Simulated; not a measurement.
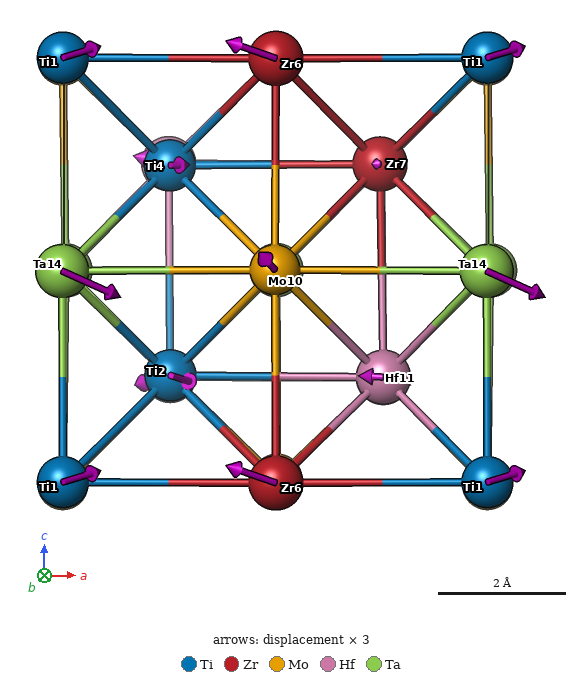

This is a relaxation of a crystal of Hf3Zr2Ta3Ti5Mo3 (a generated structure, set up in P1) (coarse preliminary run). The starting structure is drawn; purple arrows show the displacements (the part carried along by the change of the cell is left out), magnified 3 times.

A ball-and-stick model of the cell of the calculation, seen along the b axis.

Case: elements placed on the bcc lattice with unlike neighbours.

These are results of an electronic-structure code, DFT PBEsol, scalar-relativistic, plane waves, PAW, not measurements.

Input
```yaml
crystal:
  lattice:
    - [6.7210004, 0.0, 0.0]
    - [0.0, 6.7210004, 0.0]
    - [0.0, 0.0, 6.7210004]
  atoms:
    - { symbol: Ti, position: [0.9974345136, 0.002229002, 0.0002892496] }
    - { symbol: Ti, position: [0.2508836329, 0.2481890054, 0.2517288635] }
    - { symbol: Ti, position: [0.2502285596, 0.7568043006, 0.2479837336] }
    - { symbol: Ti, position: [0.2494921811, 0.2545274178, 0.7463204173] }
    - { symbol: Ti, position: [0.7471892827, 0.7517794181, 0.7480252735] }
    - { symbol: Zr, position: [0.4992114917, 0.9997340931, 0.9984450103] }
    - { symbol: Zr, position: [0.7442777349, 0.2487849694, 0.7496030858] }
    - { symbol: Mo, position: [0.9974197259, 0.5014807645, 0.9944174546] }
    - { symbol: Mo, position: [0.5020689416, 0.4969325896, 0.0075381249] }
    - { symbol: Mo, position: [0.4968912294, 0.0013700352, 0.5006023696] }
    - { symbol: Hf, position: [0.7525524636, 0.2495086385, 0.247612762] }
    - { symbol: Hf, position: [0.7520680121, 0.7524473359, 0.2467031477] }
    - { symbol: Hf, position: [0.2467121076, 0.7485301477, 0.7505960582] }
    - { symbol: Ta, position: [0.995697565, 0.0054303942, 0.4975507263] }
    - { symbol: Ta, position: [0.0036814228, 0.4979071416, 0.499029223] }
    - { symbol: Ta, position: [0.5005799705, 0.5056215496, 0.4997276414] }
  symmetry: { detect: false }
basis:
  ecutwfc: 420
kpoints:
  mp_grid: { grid: [2, 2, 2], shift: [0.5, 0.5, 0.5] }
hamiltonian:
  xc: pbesol
scf:
  occupations: { method: gaussian, width: 0.1 }
  lower_state_search: "off"
output:
  forces: true
  stress: true
  eigenvalues: true
relax:
  adjacent_minimum: "off"
  f_tol: 0.04
  max_steps: 50
  cell: { stress_tol: 0.3 }
```

Run as
```bash
dft run input.yaml --threads 4 --pin off --max-ram 9216MiB --backend cpu --events-out ev --progress --plain --runs-dir out
```

Question: What happened in the run?

Answer: The energy falls by 113 meV per atom in 21 accepted moves (25 points after the start). The largest force component goes from 0.83 to 0.02 eV/Å. The pressure goes from −8.71 to −0.01 GPa. The line search rejected the trial steps at points 12, 16, 21 of the run. At 1 point the geometry stayed and the basis and grid were re-selected for the new cell (energy shift of 0.1 meV per atom at most each time). Ta14 moves most relative to the cell: 0.38 Å along [2 1 −1]. Largest moves by element: Ta 0.38 Å, Zr 0.33 Å, Ti 0.31 Å, Mo 0.25 Å, Hf 0.22 Å. The volume changes by −4.6 %, with a 6.721 → 6.778 Å (+0.8 %), b 6.721 → 6.440 Å (−4.2 %), c 6.721 → 6.643 Å (−1.2 %), β 90.0° → 88.4°, γ 90.0° → 87.6°. Near-neighbour distances that change, for instance: Ti2–Ti3 3.418 → 2.803 Å, Ti1–Mo8 3.356 → 2.760 Å, Mo10–Ta16 3.332 → 2.753 Å, Ti1–Zr6 3.349 → 3.877 Å. New bonds form, among them: Ti1–Mo8 (3.36 → 2.76 Å), Ti2–Ti3 (3.42 → 2.80 Å). The space group stays P1 (No. 1).

Limits of the set-up: the k-point mesh is coarse for a cell with partly filled bands.

The PBEsol cell relaxation behind this (16 atoms in its input) took 4.8 min of wall time on 4 threads of Arm Neoverse V1, with a peak memory of 1.2 GiB. The host was shared with other jobs. The program was a development build.
